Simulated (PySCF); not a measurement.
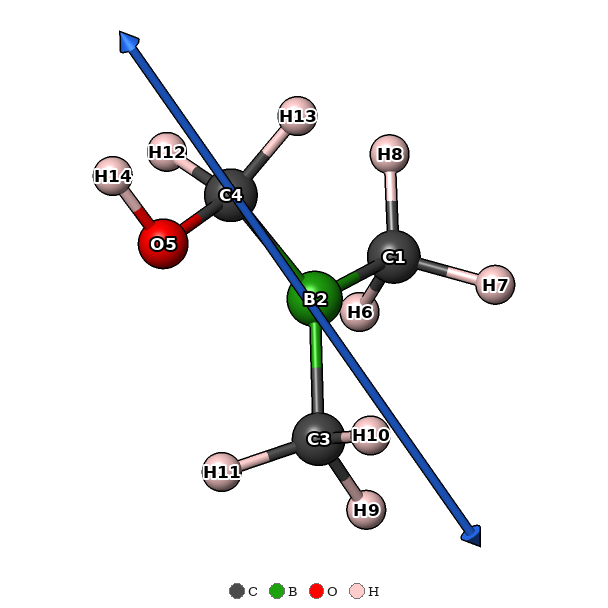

The double arrow shows the direction of the transition dipole to excited singlet state 3 (its length means nothing). Computed geometry: PBE0-D3(BJ)/def2-SVP optimisation. No frequency run is at hand to confirm it as a minimum. Level of theory: TDDFT PBE0/aug-cc-pVDZ, vertical, gas phase, core orbitals frozen in the response (PySCF 2.14.0).

Question: How is the transition polarised?

Answer: Nearly parallel to the B2–C4 bond.

Question: Where does the transition lie, and how strong is it?

Answer: 6.46 eV (192 nm), oscillator strength 0.035, mainly HOMO → LUMO (weight 0.58); transition dipole 1.19 D.

The TDDFT PBE0/aug-cc-pVDZ run behind this (14 atoms in its input) needed 30 s on one thread of Arm Neoverse V1, with a peak memory of 0.77 GiB. The host was shared with other jobs, which can slow a run.
